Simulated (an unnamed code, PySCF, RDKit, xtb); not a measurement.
# C7H8S: ranking a sample of isomers, part 2 of 3

A sample of isomers of C7H8S is drawn. Aim: find which of them has the lowest free energy at 298.15 K, then its properties. The sample is small against all isomers, and the most stable one of this formula need not be in it.

xtb, the unnamed code and PySCF; isolated molecules. Earlier steps stand in the parts before.

## (7) Are they minima? Harmonic frequencies

The lowest few in one piece go on as finalists. In this search the thermal terms come from GFN2-xTB at its own nearest minimum. The first, c285a:

File start.xyz:

```xyz
16
c285a
C      1.139857    -0.106252    -4.226757
C      0.397273    -0.081577    -2.935015
C      0.830879     0.512585    -1.813087
C      0.133556     0.557982    -0.532038
C     -1.146338    -0.022106    -0.241706
C     -1.546022     0.182449     1.048078
C      0.652431     1.188390     0.579699
S     -0.383495     1.081116     1.941026
H      2.100213     0.425201    -4.154138
H      1.345323    -1.140804    -4.550848
H      0.551619     0.359914    -5.035624
H     -0.572910    -0.593064    -2.923478
H      1.802521     1.020298    -1.836128
H     -1.746799    -0.571036    -0.967690
H     -2.467505    -0.148628     1.525136
H      1.604505     1.712897     0.653610
```

The run is started by

```console
$ xtb start.xyz --gfn 2 --ohess tight
```

Log (excerpt; [...] marks lines left out):

```text
[...]
         ::                     SUMMARY                     ::
         :::::::::::::::::::::::::::::::::::::::::::::::::::::
         :: total energy             -22.269656355036 Eh    ::
         :: gradient norm              0.000147319163 Eh/a0 ::
         :: HOMO-LUMO gap              3.324702511977 eV    ::
         ::.................................................::
         :: SCC energy               -22.640307500578 Eh    ::
         :: -> isotropic ES            0.002043281680 Eh    ::
         :: -> anisotropic ES          0.003055894946 Eh    ::
         :: -> anisotropic XC          0.013447509082 Eh    ::
         :: -> dispersion             -0.012562388173 Eh    ::
         :: repulsion energy           0.370651145542 Eh    ::
         :: add. restraining           0.000000000000 Eh    ::
         :: total charge               0.000000000000 e     ::
         :::::::::::::::::::::::::::::::::::::::::::::::::::::
[...]
          | TOTAL ENERGY              -22.269656355039 Eh   |
          | TOTAL ENTHALPY            -22.135755918555 Eh   |
          | TOTAL FREE ENERGY         -22.178177665858 Eh   |
          | GRADIENT NORM               0.000147418821 Eh/α |
[...]
```

## (8) Zero-point energy and free-energy terms

As xtb prints them, at 298.15 K, with its own treatment of low modes:

```csv
label,SMILES,spin,lowest mode (cm⁻¹),zero-point (kcal/mol),G − E (kcal/mol)
c285a,C/C=C/c1ccsc1,singlet,61,78.3,57.4
c761a,CC1=CC=CC(=S)C1,singlet,45,78.8,58.0
c782a,C=C[C@@H]1C=CCC1=S,singlet,60,78.2,57.3
```

## (9) The final energy

Single points at CCSD(T)/def2-SVP + MP2/def2-TZVPP - MP2/def2-SVP on the refined geometries decide the order.

c285a, CCSD(T)/def2-SVP:

File input.yaml:

```yaml
crystal:
  periodic: [false, false, false]
  atoms:
    - {symbol: C, position_ang: [1.139857, -0.106252, -4.226757]}
    - {symbol: C, position_ang: [0.397273, -0.081577, -2.935015]}
    - {symbol: C, position_ang: [0.830879, 0.512585, -1.813087]}
    - {symbol: C, position_ang: [0.133556, 0.557982, -0.532038]}
    - {symbol: C, position_ang: [-1.146338, -0.022106, -0.241706]}
    - {symbol: C, position_ang: [-1.546022, 0.182449, 1.048078]}
    - {symbol: C, position_ang: [0.652431, 1.188390, 0.579699]}
    - {symbol: S, position_ang: [-0.383495, 1.081116, 1.941026]}
    - {symbol: H, position_ang: [2.100213, 0.425201, -4.154138]}
    - {symbol: H, position_ang: [1.345323, -1.140804, -4.550848]}
    - {symbol: H, position_ang: [0.551619, 0.359914, -5.035624]}
    - {symbol: H, position_ang: [-0.572910, -0.593064, -2.923478]}
    - {symbol: H, position_ang: [1.802521, 1.020298, -1.836128]}
    - {symbol: H, position_ang: [-1.746799, -0.571036, -0.967690]}
    - {symbol: H, position_ang: [-2.467505, -0.148628, 1.525136]}
    - {symbol: H, position_ang: [1.604505, 1.712897, 0.653610]}
basis:
  gaussian: {orbitals: def2-SVP}
correlation: {method: ccsd_t, frozen_orbitals: {C: 1, S: 5, H: 0}}
```

The run is started by

```console
$ dft run input.yaml --threads 4 --pin off --max-ram 7830MiB --events-out events.jsonl --progress --plain --runs-dir runs
```

Log (excerpt; [...] marks lines left out):

```text
Warning: RAYON_NUM_THREADS=4 ignored (pool sized by the plan → 4); use --threads N
Functional definition: HF
  name "HF"
[...]
1598 factors; integrals over basis functions are off by at most 1.3e-3 eV
[...]
mean field -18147.44235224 eV, -666.9062056665 hartree, gradient 2.3e-6 eV, S^2 0.000000; 0 other end points of the search recorded, 0 dependent functions left out; unrestricted orbitals would lower it
12 core orbitals not correlated: weight in the atoms' cores, before any rotation towards them, 1.000 or more for the frozen orbitals, at most 0.000 for the correlated occupied ones
reference -18147.44235224 eV, -666.9062056665 hartree; 21, 21 occupied and 123, 123 virtual orbitals, 1598 factors
second order -28.96001293 eV of doubles, -0.00000000 eV of singles
cycle   1  -29.58760646 eV  change   -6.3e-1 eV  update   1.3e-1
[...]
cycle  10  -30.62565868 eV  change    3.7e-5 eV  update   2.1e-5
perturbative correction -1.30443835 eV, -0.0479372252 hartree
Total energy: -18179.37244927 eV, -668.0796150895 hartree
```

It took 54 s on 4 threads of Arm Neoverse V1, shared host; peak memory 1.6 GiB.

## (10) c285a at MP2/def2-TZVPP

File input.yaml:

```yaml
crystal:
  periodic: [false, false, false]
  atoms:
    - symbol: C
      position_ang: [1.139857, -0.106252, -4.226757]
    - symbol: C
      position_ang: [0.397273, -0.081577, -2.935015]
    - symbol: C
      position_ang: [0.830879, 0.512585, -1.813087]
    - symbol: C
      position_ang: [0.133556, 0.557982, -0.532038]
    - symbol: C
      position_ang: [-1.146338, -0.022106, -0.241706]
    - symbol: C
      position_ang: [-1.546022, 0.182449, 1.048078]
    - symbol: C
      position_ang: [0.652431, 1.188390, 0.579699]
    - symbol: S
      position_ang: [-0.383495, 1.081116, 1.941026]
    - symbol: H
      position_ang: [2.100213, 0.425201, -4.154138]
    - symbol: H
      position_ang: [1.345323, -1.140804, -4.550848]
    - symbol: H
      position_ang: [0.551619, 0.359914, -5.035624]
    - symbol: H
      position_ang: [-0.572910, -0.593064, -2.923478]
    - symbol: H
      position_ang: [1.802521, 1.020298, -1.836128]
    - symbol: H
      position_ang: [-1.746799, -0.571036, -0.967690]
    - symbol: H
      position_ang: [-2.467505, -0.148628, 1.525136]
    - symbol: H
      position_ang: [1.604505, 1.712897, 0.653610]
basis:
  gaussian: {orbitals: def2-TZVPP}
magnetization: {spin_polarized: false}
correlation: {method: mp2, frozen_orbitals: {C: 1, S: 5, H: 0}}
```

The run is started by

```console
$ dft run input.yaml --threads 4 --pin off --max-ram 7830MiB --events-out events.jsonl --progress --plain --runs-dir runs
```

Log (excerpt; [...] marks lines left out):

```text
Warning: RAYON_NUM_THREADS=4 ignored (pool sized by the plan → 4); use --threads N
[... 2 set-up lines as earlier in the session ...]
[...]
2210 factors; integrals over basis functions are off by at most 1.1e-3 eV
[...]
mean field -18159.31645110 eV, -667.3425707511 hartree, gradient 8.0e-6 eV, S^2 0.000000; 0 other end points of the search recorded, 0 dependent functions left out; unrestricted orbitals would lower it
12 core orbitals not correlated: weight in the atoms' cores, before any rotation towards them, 1.000 or more for the frozen orbitals, at most 0.000 for the correlated occupied ones
reference -18159.31645110 eV, -667.3425707511 hartree; 21, 21 occupied and 338, 338 virtual orbitals, 2210 factors
second order -35.49830807 eV of doubles, -0.00000000 eV of singles
Total energy: -18194.81475917 eV, -668.6471095110 hartree
```

Run time: 15 s. Hardware: 4 threads of Arm Neoverse V1, shared host; peak memory 1.4 GiB.

## (11) c761a at CCSD(T)/def2-SVP

File input.yaml:

```yaml
crystal:
  periodic: [false, false, false]
  atoms:
    - {symbol: C, position_ang: [0.559720, 1.764028, -3.102454]}
    - {symbol: C, position_ang: [0.431056, 0.750079, -2.016257]}
    - {symbol: C, position_ang: [1.487498, 0.094194, -1.487635]}
    - {symbol: C, position_ang: [1.306108, -0.877726, -0.435715]}
    - {symbol: C, position_ang: [0.084112, -1.187224, 0.076506]}
    - {symbol: C, position_ang: [-1.113396, -0.553329, -0.409767]}
    - {symbol: C, position_ang: [-0.949607, 0.470248, -1.508635]}
    - {symbol: S, position_ang: [-2.600056, -0.918329, 0.195642]}
    - {symbol: H, position_ang: [-0.030650, 1.469971, -3.986829]}
    - {symbol: H, position_ang: [1.604617, 1.899398, -3.413064]}
    - {symbol: H, position_ang: [0.164874, 2.741288, -2.776350]}
    - {symbol: H, position_ang: [2.497769, 0.293987, -1.853340]}
    - {symbol: H, position_ang: [2.192685, -1.381739, -0.040265]}
    - {symbol: H, position_ang: [-0.028819, -1.926456, 0.871702]}
    - {symbol: H, position_ang: [-1.593987, 0.171138, -2.355443]}
    - {symbol: H, position_ang: [-1.407989, 1.416299, -1.166703]}
basis:
  gaussian: {orbitals: def2-SVP}
correlation: {method: ccsd_t, frozen_orbitals: {C: 1, S: 5, H: 0}}
```

The run is started by

```console
$ dft run input.yaml --threads 4 --pin off --max-ram 7830MiB --events-out events.jsonl --progress --plain --runs-dir runs
```

Log (excerpt; [...] marks lines left out):

```text
Warning: RAYON_NUM_THREADS=4 ignored (pool sized by the plan → 4); use --threads N
[... 2 set-up lines as earlier in the session ...]
[...]
1598 factors; integrals over basis functions are off by at most 1.5e-3 eV
[...]
mean field -18147.43139677 eV, -666.9058030606 hartree, gradient 3.2e-6 eV, S^2 0.000000; 2 other end points of the search recorded, 0 dependent functions left out; unrestricted orbitals would lower it
12 core orbitals not correlated: weight in the atoms' cores, before any rotation towards them, 1.000 or more for the frozen orbitals, at most 0.000 for the correlated occupied ones
reference -18147.43139677 eV, -666.9058030606 hartree; 21, 21 occupied and 123, 123 virtual orbitals, 1598 factors
second order -28.71863302 eV of doubles, -0.00000000 eV of singles
cycle   1  -29.44209342 eV  change   -7.2e-1 eV  update   1.4e-1
[...]
cycle  11  -30.52438931 eV  change    1.3e-6 eV  update   3.3e-5
perturbative correction -1.31565973 eV, -0.0483496033 hartree
Total energy: -18179.27144581 eV, -668.0759032809 hartree
```

It took 58 s on 4 threads of Arm Neoverse V1, shared host; peak memory 1.6 GiB.

For c285a, c761a, c782a the log finds that unrestricted Hartree-Fock orbitals lie lower, a sign to watch the closed-shell reference there.

## (12) Free energies and the winner

Energies in kcal/mol from c285a; G adds the thermal terms to the CCSD(T)/def2-SVP + MP2/def2-TZVPP - MP2/def2-SVP energy. The columns left of the relaxed level are at the tight-binding geometries.

```csv
label,SMILES,spin,GFN2-xTB,HF/STO-3G,r2SCAN-D4/def2-SVP,PBE0-D3(BJ)/def2-SVP,HF/def2-SVP,MP2/def2-SVP,CCSD(T)/def2-SVP + MP2/def2-TZVPP - MP2/def2-SVP,G,share at equilibrium,T1
c285a,C/C=C/c1ccsc1,singlet,0.0,0.0,0.0,0.0,0.0,0.0,0.0,0.0,100.0 %,0.012
c761a,CC1=CC=CC(=S)C1,singlet,-2.3,17.3,1.7,2.2,0.3,5.8,6.8,7.4,< 0.1 %,0.018
c782a,C=C[C@@H]1C=CCC1=S,singlet,19.3,33.6,26.2,24.3,18.0,23.5,23.3,23.3,< 0.1 %,0.015
```

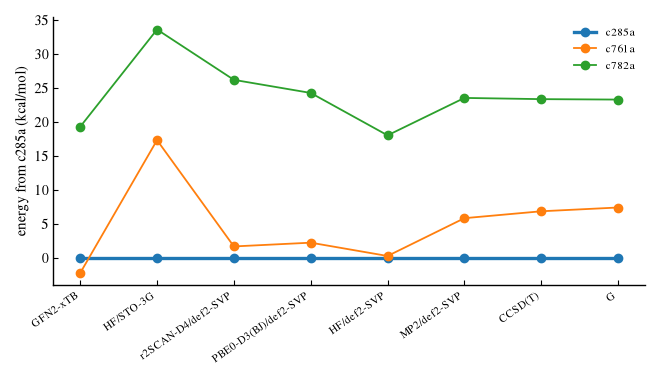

The finalists at each level, measured from c285a.

Lowest found: c285a, `C/C=C/c1ccsc1`, a singlet. Bond lengths: C1–C2 1.490 Å, C2–C3 1.342 Å, C3–C4 1.459 Å, C4–C5 1.435 Å, C5–C6 1.366 Å, C4–C7 1.379 Å, C6–S8 1.719 Å, C7–S8 1.714 Å, C1–H9 1.100 Å, C1–H10 1.103 Å, C1–H11 1.103 Å, C2–H12 1.097 Å, C3–H13 1.097 Å, C5–H14 1.090 Å, C6–H15 1.089 Å, C7–H16 1.090 Å. Some angles: C1–C2–C3 124.8°, C2–C3–C4 126.4°, C3–C4–C5 126.2°, C3–C4–C7 122.8°, C5–C4–C7 110.9°, C4–C5–C6 113.1°, C5–C6–S8 111.8°, C4–C7–S8 112.6°, C6–S8–C7 91.7°, C1–C2–H12 116.2°.

```xyz
16

C     1.1399   -0.1063   -4.2268
C     0.3973   -0.0816   -2.9350
C     0.8309    0.5126   -1.8131
C     0.1336    0.5580   -0.5320
C    -1.1463   -0.0221   -0.2417
C    -1.5460    0.1824    1.0481
C     0.6524    1.1884    0.5797
S    -0.3835    1.0811    1.9410
H     2.1002    0.4252   -4.1541
H     1.3453   -1.1408   -4.5508
H     0.5516    0.3599   -5.0356
H    -0.5729   -0.5931   -2.9235
H     1.8025    1.0203   -1.8361
H    -1.7468   -0.5710   -0.9677
H    -2.4675   -0.1486    1.5251
H     1.6045    1.7129    0.6536
```

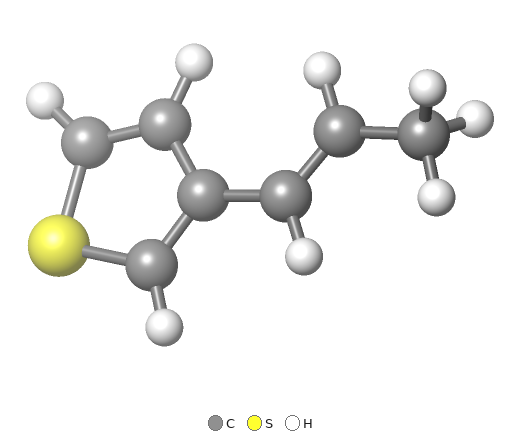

The lowest structure found, seen from a chosen angle (carbon grey, sulfur yellow, hydrogen white).

## (13) Density, orbitals and dipole (PBE0/def2-SVPD)

File input.yaml:

```yaml
crystal:
  periodic: [false, false, false]
  atoms:
    - {symbol: C, position_ang: [1.139857, -0.106252, -4.226757]}
    - {symbol: C, position_ang: [0.397273, -0.081577, -2.935015]}
    - {symbol: C, position_ang: [0.830879, 0.512585, -1.813087]}
    - {symbol: C, position_ang: [0.133556, 0.557982, -0.532038]}
    - {symbol: C, position_ang: [-1.146338, -0.022106, -0.241706]}
    - {symbol: C, position_ang: [-1.546022, 0.182449, 1.048078]}
    - {symbol: C, position_ang: [0.652431, 1.188390, 0.579699]}
    - {symbol: S, position_ang: [-0.383495, 1.081116, 1.941026]}
    - {symbol: H, position_ang: [2.100213, 0.425201, -4.154138]}
    - {symbol: H, position_ang: [1.345323, -1.140804, -4.550848]}
    - {symbol: H, position_ang: [0.551619, 0.359914, -5.035624]}
    - {symbol: H, position_ang: [-0.572910, -0.593064, -2.923478]}
    - {symbol: H, position_ang: [1.802521, 1.020298, -1.836128]}
    - {symbol: H, position_ang: [-1.746799, -0.571036, -0.967690]}
    - {symbol: H, position_ang: [-2.467505, -0.148628, 1.525136]}
    - {symbol: H, position_ang: [1.604505, 1.712897, 0.653610]}
basis:
  gaussian: {orbitals: def2-SVPD}
hamiltonian: {xc: pbe0}
output: {forces: true, orbitals: {seedname: orbitals}}
```

The run is started by

```console
$ dft run input.yaml --threads 4 --pin off --max-ram 7830MiB --events-out events.jsonl --progress --plain --runs-dir runs
```

Log (excerpt; [...] marks lines left out):

```text
Warning: RAYON_NUM_THREADS=4 ignored (pool sized by the plan → 4); use --threads N
[... 2 set-up lines as earlier in the session ...]
[...]
1970 factors; their error is unknown
[...]
mean field -18203.28266785 eV, -668.9582994154 hartree, gradient 2.5e-5 eV, S^2 0.000000; 0 other end points of the search recorded, 0 dependent functions left out
[...]
reference -18203.28271607 eV, -668.9583011872 hartree; 33, 33 occupied and 198, 198 virtual orbitals, 1970 factors
[...]
Atom 11 at    -0.572910    -0.593064    -2.923478 Å, force     0.046873     0.024252    -0.005673 eV/Å
Atom 12 at     1.802521     1.020298    -1.836128 Å, force    -0.032991    -0.021135    -0.012612 eV/Å
Atom 13 at    -1.746799    -0.571036    -0.967690 Å, force     0.015640     0.017757     0.031035 eV/Å
Atom 14 at    -2.467505    -0.148628     1.525136 Å, force     0.045975     0.016013    -0.025013 eV/Å
Atom 15 at     1.604505     1.712897     0.653610 Å, force    -0.050572    -0.024399     0.006293 eV/Å
Dipole moment:    -0.006292    -0.065331    -0.192221 e Å
```

Run time: 8.7 s. Hardware: 4 threads of Arm Neoverse V1, shared host; peak memory 0.84 GiB.

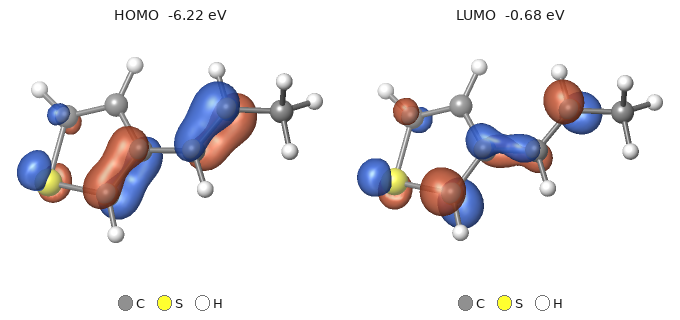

Frontier orbitals of this run, surfaces at ±0.2 Å^-3/2.

(Continued in part 3 of 3.)
